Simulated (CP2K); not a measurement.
**B3LYP/6-31G(d) (spherical functions) run of C2H3Al (ethynylalumane)**

What is the vertical singlet–triplet gap of C2H3Al (ethynylalumane) at B3LYP/6-31G* (spherical functions)? 

Program for the calculation: CP2K 2026.2.

7 further runs of the same task are left out: 6 that didn't finish, 1 set aside as unsound or not needed. Runs told in other sessions of the task aren't counted.

### Step 1. The structure to begin with

The species is C2H3Al (6 atoms), meant as a singlet with charge 0. As SMILES, `C#[C][AlH2]`. The coordinates come from a PBE0-D4/def2-TZVP relaxation.

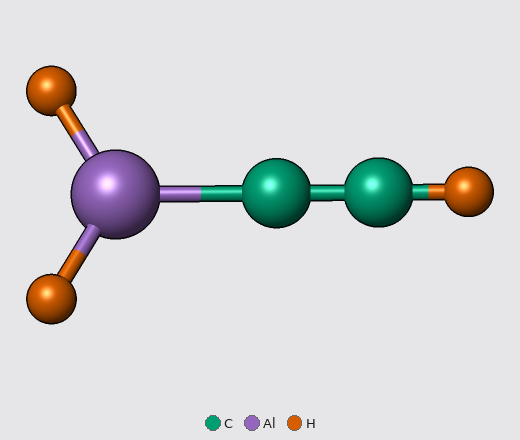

Viewed from a chosen angle; carbon teal, aluminium purple, hydrogen orange.

### Step 2. The energy at B3LYP/6-31G(d) (spherical functions)

qs.inp reads:

```
&GLOBAL
  PROJECT_NAME qs
  RUN_TYPE ENERGY
  PRINT_LEVEL MEDIUM
&END
&FORCE_EVAL
  METHOD QS
  &DFT
    BASIS_SET_FILE_NAME ./6_31gs.basis
    POTENTIAL_FILE_NAME POTENTIAL
    ! Quickstep
    &QS
      METHOD GAPW
      EPS_DEFAULT 1.0E-10
    &END
    &MGRID
      CUTOFF 280
      REL_CUTOFF 50
      NGRIDS 4
    &END
    ! cluster boundary conditions
    &POISSON
      PERIODIC NONE
      POISSON_SOLVER MULTIPOLE
    &END
    ! SCF settings
    &SCF
      SCF_GUESS ATOMIC
      EPS_SCF 1.0E-06
      MAX_SCF 50
      &OT
        MINIMIZER DIIS
        PRECONDITIONER FULL_ALL
      &END
      &OUTER_SCF
        EPS_SCF 1.0E-06
        MAX_SCF 10
      &END
    &END
    &XC
      &XC_FUNCTIONAL
        &HYB_GGA_XC_B3LYP
        &END
      &END
      ! exact exchange
      &HF
        FRACTION 0.2
        &SCREENING
          EPS_SCHWARZ 1.0E-10
        &END
        &MEMORY
          MAX_MEMORY 1050
        &END
      &END
    &END
    ! extra output
    &PRINT
      &MOMENTS
        PERIODIC F
        REFERENCE COM
        MAX_MOMENT 1
      &END
      &MO_CUBES
        NLUMO 1
        NHOMO -1
        WRITE_CUBE F
      &END
      &LOWDIN ON
      &END
      &HIRSHFELD OFF
      &END
      &MO_MOLDEN ON
        NDIGITS 8
        NLUMO 1
      &END
    &END
  &END
  ! structure
  &SUBSYS
    ! box in angstrom
    &CELL
      ABC 9.6 11.4 9.6
      PERIODIC NONE
    &END
    &COORD
      UNIT bohr
      C     -1.4981749    -3.0946155    -0.5633274
      C     -0.5028561    -1.0661835    -0.2006889
      Al     1.0673173     2.1244301     0.3684966
      H     -2.3753857    -4.8813516    -0.8832580
      H      2.5637914     3.4103887    -1.8717737
      H      0.8250544     3.3863892     3.0632460
    &END
    &TOPOLOGY
      &CENTER_COORDINATES
      &END
    &END
    &KIND C
      BASIS_SET 6-31Gs
      POTENTIAL ALL
      LEBEDEV_GRID 194
      RADIAL_GRID 100
    &END
    &KIND Al
      BASIS_SET 6-31Gs
      POTENTIAL ALL
      LEBEDEV_GRID 194
      RADIAL_GRID 100
    &END
    &KIND H
      BASIS_SET 6-31Gs
      POTENTIAL ALL
      LEBEDEV_GRID 194
      RADIAL_GRID 100
    &END
  &END
&END
```

Launch:

```bash
$ OMP_NUM_THREADS=1 cp2k.psmp -i qs.inp -o qs.out
```

Standard output:

```text
CP2K| version string:                                       CP2K version 2026.2
[...]
 GLOBAL| Method name                                                        CP2K
[...]
 GLOBAL| Run type                                                         ENERGY
[...]
 DFT| Spin restricted Kohn-Sham (RKS) calculation                            RKS
 DFT| Multiplicity                                                             1
[...]
 DFT| Charge                                                                   0
[...]
 FUNCTIONAL| HYB_GGA_XC_B3LYP:
[...]
 QS| Method:                                                                GAPW
[...]
 QS| Density cutoff [a.u.]:                                                140.0
[...]
 QS| Relative density cutoff [a.u.]:                                        25.0
[...]
                             - Atoms:                                          6
[...]
                             - Spherical basis functions:                     52
[...]
 Number of electrons:                                                         28
[...]
     1 OT DIIS     0.15E+00    2.5     0.51293520      -301.1117386504 -3.01E+02
[...]
     6 OT DIIS     0.15E+00    1.2     0.00000042      -320.3697120344 -1.42E-10
  *** SCF run converged in     6 steps ***
[...]
  Overlap energy of the core charge distribution:               0.00005675298519
  Self energy of the core charge distribution:               -168.39918135867816
  Core Hamiltonian energy:                                   -146.32443318506981
  Hartree energy:                                              53.84283254196468
  Exchange-correlation energy:                                 -7.73498348290365
  Hartree-Fock Exchange energy:                                -5.90339689077075
[...]
                     Mulliken Population Analysis
 #  Atom  Element  Kind  Atomic population                           Net charge
       1     C        1          6.194720                             -0.194720
       2     C        1          6.069130                             -0.069130
       3     Al       2         12.731553                              0.268447
       4     H        3          0.805003                              0.194997
       5     H        3          1.100038                             -0.100038
       6     H        3          1.099555                             -0.099555
 # Total charge                             28.000000                  0.000000
[...]
  Dipole moment [Debye]
    X= -0.3183618E+00 Y= -0.6626652E+00 Z= -0.1170794E+00  Total=      0.7444374
[...]
 HOMO - LUMO gap [eV] :    5.591901
 ENERGY| Total FORCE_EVAL ( QS ) energy [hartree]           -320.369712034359850
[...]
```

It took 69 s on 1 thread of Arm Neoverse V2, shared host; peak memory 0.6 GiB.

### Step 3. The triplet at the same level

mol.inp reads:

```
&GLOBAL
  PROJECT_NAME mol
  RUN_TYPE ENERGY
  PRINT_LEVEL MEDIUM
&END GLOBAL

&FORCE_EVAL
  METHOD Quickstep
  &DFT
    BASIS_SET_FILE_NAME ./6_31gs.basis
    POTENTIAL_FILE_NAME POTENTIAL
    MULTIPLICITY 3
    UKS T
    # Quickstep
    &QS
      METHOD GAPW
      EPS_DEFAULT 1.0E-10
    &END QS
    # real-space grids
    &MGRID
      CUTOFF 280
      REL_CUTOFF 50
      NGRIDS 4
    &END MGRID
    # no periodic images
    &POISSON
      PERIODIC NONE
      POISSON_SOLVER MULTIPOLE
    &END POISSON
    # self-consistent field
    &SCF
      SCF_GUESS ATOMIC
      EPS_SCF 1.0E-06
      MAX_SCF 60
      ADDED_MOS 3
      &DIAGONALIZATION
        ALGORITHM STANDARD
      &END DIAGONALIZATION
      &MIXING
        METHOD DIRECT_P_MIXING
        ALPHA 0.4
      &END MIXING
    &END SCF
    # exchange and correlation
    &XC
      &XC_FUNCTIONAL
        &HYB_GGA_XC_B3LYP
        &END HYB_GGA_XC_B3LYP
      &END XC_FUNCTIONAL
      # exact exchange
      &HF
        FRACTION 0.2
        &SCREENING
          EPS_SCHWARZ 1.0E-10
        &END SCREENING
        &MEMORY
          MAX_MEMORY 1050
        &END MEMORY
      &END HF
    &END XC
    # extra output
    &PRINT
      &MOMENTS
        PERIODIC F
        REFERENCE COM
        MAX_MOMENT 1
      &END MOMENTS
      &MO ON
        ENERGIES T
        OCCUPATION_NUMBERS T
        NDIGITS 6
        &EACH
          QS_SCF 0
        &END EACH
        ADD_LAST NUMERIC
      &END MO
      &LOWDIN ON
      &END LOWDIN
      &HIRSHFELD OFF
      &END HIRSHFELD
    &END PRINT
  &END DFT
  &SUBSYS
    &CELL
      ABC 9.6 11.4 9.6
      PERIODIC NONE
    &END CELL
    &COORD
      C      3.957350     4.451600     4.186650
      C      4.484050     5.525000     4.378550
      Al     5.314950     7.213400     4.679750
      H      3.493150     3.506100     4.017350
      H      6.106850     7.893900     3.494250
      H      5.186750     7.881200     6.105750
    &END COORD
    &KIND C
      BASIS_SET 6-31Gs
      POTENTIAL ALL
      LEBEDEV_GRID 194
      RADIAL_GRID 100
    &END KIND
    &KIND Al
      BASIS_SET 6-31Gs
      POTENTIAL ALL
      LEBEDEV_GRID 194
      RADIAL_GRID 100
    &END KIND
    &KIND H
      BASIS_SET 6-31Gs
      POTENTIAL ALL
      LEBEDEV_GRID 194
      RADIAL_GRID 100
    &END KIND
  &END SUBSYS
&END FORCE_EVAL
```

Launch:

```bash
$ OMP_NUM_THREADS=1 cp2k.psmp -i mol.inp > mol.out 2>&1
```

Standard output:

```text
CP2K| version string:                                       CP2K version 2026.2
[...]
 GLOBAL| Method name                                                        CP2K
[...]
 GLOBAL| Run type                                                         ENERGY
[...]
 DFT| Spin unrestricted (spin-polarized) Kohn-Sham calculation               UKS
 DFT| Multiplicity                                                             3
[...]
 DFT| Charge                                                                   0
[...]
 FUNCTIONAL| HYB_GGA_XC_B3LYP:
[...]
 QS| Method:                                                                GAPW
[...]
 QS| Density cutoff [a.u.]:                                                140.0
[...]
 QS| Relative density cutoff [a.u.]:                                        25.0
[...]
                             - Atoms:                                          6
[...]
                             - Spherical basis functions:                     52
[...]
 Number of electrons:                                                         15
[...]
     1 P_Mix/Diag. 0.40E+00    3.3     0.25131653      -320.6443346013 -3.21E+02
[...]
    30 DIIS/Diag.  0.27E-06    2.0     0.00000084      -320.2079514885 -2.22E-11
  *** SCF run converged in    30 steps ***
[...]
  Overlap energy of the core charge distribution:               0.00005675298583
  Self energy of the core charge distribution:               -168.39918135867816
  Core Hamiltonian energy:                                   -146.32386878004769
  Hartree energy:                                              53.88474371574792
  Exchange-correlation energy:                                 -7.66909198478331
  Hartree-Fock Exchange energy:                                -5.88202697889511
[...]
  Ideal and single determinant S**2 :                    2.000000       2.010258
[...]
                     Mulliken Population Analysis
 #  Atom  Element  Kind  Atomic population (alpha,beta) Net charge  Spin moment
       1     C        1         3.400868     2.719530    -0.120397     0.681338
       2     C        1         3.072328     2.879391     0.048281     0.192937
       3     Al       2         6.967398     6.163008    -0.130406     0.804390
       4     H        3         0.369735     0.401104     0.229161    -0.031369
       5     H        3         0.594801     0.418394    -0.013195     0.176407
       6     H        3         0.594871     0.418573    -0.013444     0.176298
 # Total charge and spin       15.000000    13.000000     0.000000     2.000000
[...]
  Dipole moment [Debye]
    X= -0.1231030E+01 Y= -0.2510687E+01 Z= -0.4489432E+00  Total=      2.8320548
 ENERGY| Total FORCE_EVAL ( QS ) energy [hartree]           -320.207951488549497
[...]
```

It took 64 s on 1 thread of Arm Neoverse V2, shared host; peak memory 0.73 GiB.

### Step 4. Outcome

Level: B3LYP/6-31G* (spherical functions).

| quantity | value |
| --- | --- |
| singlet: total energy | -320.36971 Eh |
| singlet: dipole moment | 0.74 D |
| singlet: HOMO energy | -7.51 eV |
| singlet: LUMO energy | -1.92 eV |
| singlet: HOMO–LUMO gap | 5.59 eV |
| triplet: total energy | -320.20795 Eh |
| triplet: dipole moment | 2.83 D |
| triplet: HOMO energy (highest over α and β) | -3.46 eV |
| triplet: ⟨S²⟩ | 2.010 |
| vertical energy of the triplet above the singlet | 4.402 eV |

What this shows: At this shape the triplet lies 4.40 eV (102 kcal/mol) above the singlet.
